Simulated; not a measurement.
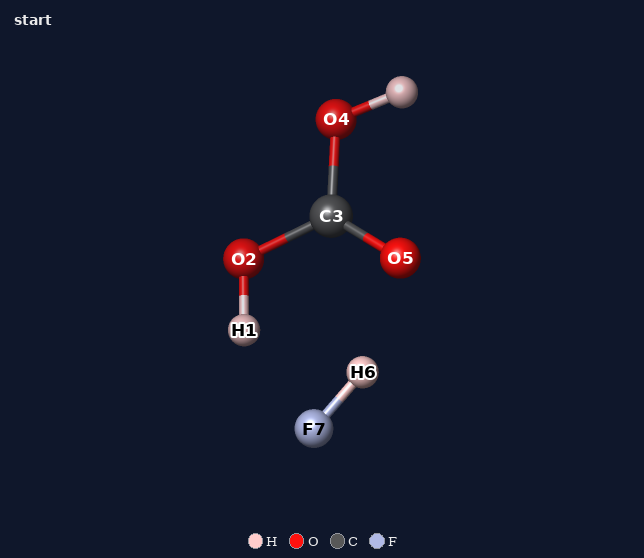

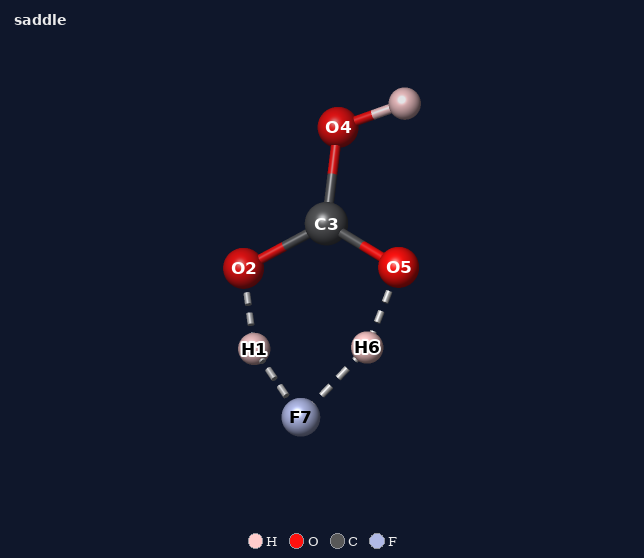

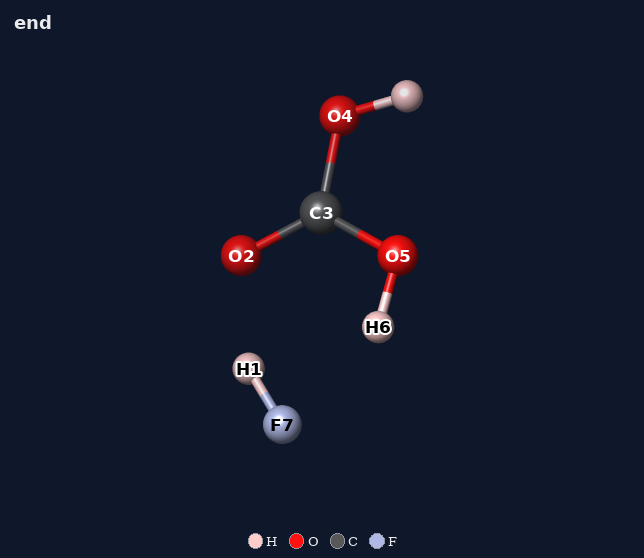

A saddle point and the two end points reached downhill from it. Broken sticks mark bonds that form or break. The species is neutral and a spin singlet. Geometries: PBE0-D4/def2-TZVP; all other levels are single points on them, and energies count from the start as drawn. Program: an electronic-structure code. In CBS estimates cores are frozen, and CCSD(T) − MP2 is taken in the smaller basis.

**Which bonds form and which break from start to end?**

Formed: H1–F7, O5–H6; broken: H1–O2, H6–F7. At the saddle point H1···F7 is 1.23 Å, O5···H6 is 1.13 Å, H1···O2 is 1.14 Å, H6···F7 is 1.25 Å.

Give the electronic barrier and the reaction energy from start to end in kJ/mol (no zero-point energy) with CCSD(T)/CBS (MP2 limit from def2-TZVPP and def2-QZVPP plus CCSD(T) − MP2); B3LYP-D4/def2-TZVPP; CAM-B3LYP-D4/def2-TZVPP; direct RPA on PBE orbitals (frozen core)/def2-TZVPP; B2PLYP (frozen core)/def2-TZVPP.

```json
{"level": "CCSD(T)/CBS (MP2 limit from def2-TZVPP and def2-QZVPP plus CCSD(T) − MP2)", "barrier": "44.5", "reaction energy": "+5.1"}
{"level": "B3LYP-D4/def2-TZVPP", "barrier": "37.4", "reaction energy": "+4.8"}
{"level": "CAM-B3LYP-D4/def2-TZVPP", "barrier": "34.9", "reaction energy": "+4.9"}
{"level": "direct RPA on PBE orbitals (frozen core)/def2-TZVPP", "barrier": "39.6", "reaction energy": "+5.2"}
{"level": "B2PLYP (frozen core)/def2-TZVPP", "barrier": "40.0", "reaction energy": "+5.1"}
```

Time and hardware: 12 of the runs behind this (inputs of 8 atoms) needed 1.3 to 3 s of wall time each (median 2 s), on 4 threads of Arm Neoverse V2. Among them: B3LYP-D4/def2-TZVPP (3 runs), 1.3 to 1.6 s each; CAM-B3LYP-D4/def2-TZVPP (3 runs), 1.4 to 1.7 s each. Launch command: `dft run in.yaml --threads 4 --pin off --events-out ev --progress --plain --max-ram 9574MiB`. Each time covers all that its run computed. The hosts were shared, and the program was a development build.
